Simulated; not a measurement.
A series of calculations on TaPH4OClF3

**1. Relaxation**

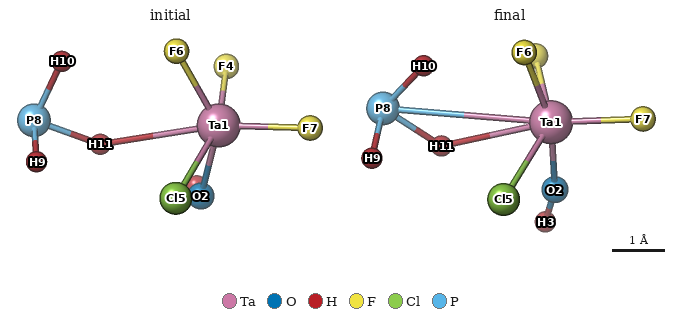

The structure of TaPH₄OClF₃ before (left) and after (right) a relaxation, at one scale.

Style: ball-and-stick. Shown from a free direction.

The run was meant to prepare an end point of a later path (reaction) calculation, from a guessed geometry; whether the relaxed structure still is that end point isn't judged here.

The calculation used RKS LDA/def2-SVP. Settings: no spin polarisation; force threshold 0.03 eV/Å; at most 50 steps.

> What changed between the two?

The atom that moves furthest after the best rigid fit is H3 (0.74 Å). By element the largest moves are H 0.74 Å, F 0.64 Å, Cl 0.32 Å, O 0.31 Å, P 0.29 Å, Ta 0.19 Å. Near-neighbour distances that change, for instance: Ta1–H10 3.319 → 2.729 Å, Ta1–P8 3.716 → 3.377 Å, Ta1–H11 2.664 → 2.525 Å, Ta1–O2 1.965 → 1.875 Å. Among the angles between lasting bonds that change: Ta1–O2–H3 123.0° → 166.1°, O2–Ta1–F6 141.2° → 165.7°, F4–Ta1–Cl5 162.9° → 147.1°. The energy falls by 17.7 kJ/mol in 19 accepted moves (20 points after the start). Largest force component: 1.7 eV/Å at the start, 0.023 eV/Å at the end. The line search rejected the trial step at point 9 of the run, counted from 0. Cost: 61 s on 4 threads of Intel(R) Xeon(R) Platinum 8259CL CPU @ 2.50GHz (Skylake/Cascade Lake), with other jobs on the host, peak memory 0.26 GiB.

Limits of the set-up: the start holds two separate molecules, 2.2 Å apart at their closest, whose relative position is a soft coordinate and is computed without a dispersion correction.

**2. Relaxation**

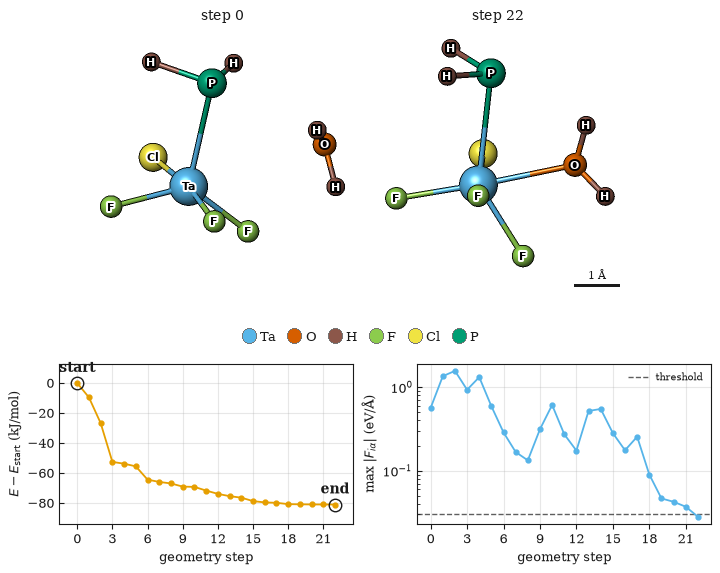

First and last geometry of a relaxation of TaPH$_{4}$OClF$_{3}$, with the history of the run. The picture is a ball-and-stick view, seen at a tilt.

The run was meant to prepare an end point of a later path (reaction) calculation, from a guessed geometry; whether the relaxed structure still is that end point isn't judged here.

All numbers below come from RKS LDA/def2-SVP.

The input:
```yaml
crystal:
  periodic: [false, false, false]
  atoms:
    - { symbol: Ta, position_ang: [-0.401084, 0.389915, -0.450715] }
    - { symbol: O, position_ang: [2.756714, -0.094633, -0.199108] }
    - { symbol: H, position_ang: [2.579037, -0.679866, 0.567068] }
    - { symbol: F, position_ang: [0.07829, 0.78956, 1.326971] }
    - { symbol: Cl, position_ang: [-1.220889, -0.301459, -2.502662] }
    - { symbol: F, position_ang: [-2.011791, 1.238899, -0.114217] }
    - { symbol: F, position_ang: [0.14855, -1.359555, -0.115837] }
    - { symbol: P, position_ang: [1.23929, 2.087065, -1.319495] }
    - { symbol: H, position_ang: [1.604482, 1.255063, -2.435126] }
    - { symbol: H, position_ang: [0.220871, 2.811836, -2.04965] }
    - { symbol: H, position_ang: [2.93803, 0.794973, 0.20337] }
basis:
  gaussian: { orbitals: def2-SVP }
hamiltonian:
  xc: lda
relax:
  f_tol: 0.03
  max_steps: 50
output:
  orbitals: {}
```

Launched with:
```bash
dft run input.yaml --threads 4 --pin off --max-ram 5120MiB --backend cpu --events-out ev --progress --plain --runs-dir out
```

Question: Did the run converge, and what did it change?

Answer: It converged. The energy falls by 81.0 kJ/mol in 22 geometry steps. Largest force component: 0.57 eV/Å at the start, 0.028 eV/Å at the end. The atom that moves furthest after the best rigid fit is H9 (1.33 Å). Largest moves by element: H 1.33 Å, Cl 1.23 Å, F 0.81 Å, O 0.74 Å, Ta 0.33 Å, P 0.31 Å. Some distances before and after: Ta1–O2 3.205 → 2.210 Å, Ta1–H11 3.427 → 2.807 Å, Ta1–H3 3.326 → 2.860 Å, Ta1–P8 2.515 → 2.585 Å. New bonds form, among them: Ta1–O2 (3.20 → 2.21 Å). Among the angles between lasting bonds that change: F7–Ta1–P8 120.2° → 141.8°, F6–Ta1–F7 130.9° → 112.1°, H3–O2–H11 104.5° → 114.8°. Among other motions, torsion angles change about Ta1–P8 by about 80°. The run took 63 s on 4 threads of Intel(R) Xeon(R) Platinum 8259CL CPU @ 2.50GHz (Skylake/Cascade Lake) (shared host), peak memory 0.25 GiB.

Limits of the set-up: the start holds two separate molecules, 2.6 Å apart at their closest, whose relative position is a soft coordinate and is computed without a dispersion correction.

**3. Path**

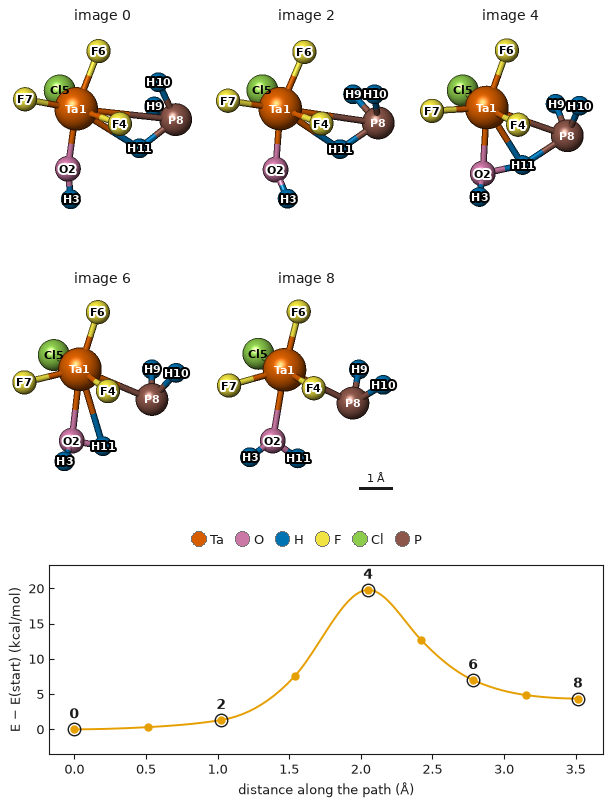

A nudged-elastic-band calculation for TaPH4OClF3. Images are numbered from 0 (start) to 8 (end). Style: ball-and-stick. Shown at a tilt.

These are results of RKS LDA/def2-SVP, not measurements. Set-up: 7 movable images; climbing image; force threshold 0.05 eV/Å; iteration limit 60; starting path through a guess of the saddle point.

Question: Describe the mechanism and the energy profile.

Answer: The energy climbs by 19.8 kcal/mol to image 4 and then falls by 15.4 kcal/mol, so the end point sits at +4.4 kcal/mol. A hydrogen atom shifts from one atom to another. Breaking: P8–H11 (1.45 → 1.68 at the top → 2.42 Å). Forming: O2–H11 (2.38 → 1.30 at the top → 0.99 Å). The band converged in 21 iterations, with a climbing image at the top. At the top, the vibrational analysis gives one imaginary mode (855i cm⁻¹), as a transition state must have.

Cost: 5.7 min on 4 threads of Intel(R) Xeon(R) Platinum 8259CL CPU @ 2.50GHz (Skylake/Cascade Lake) (shared host), peak memory 0.28 GiB.
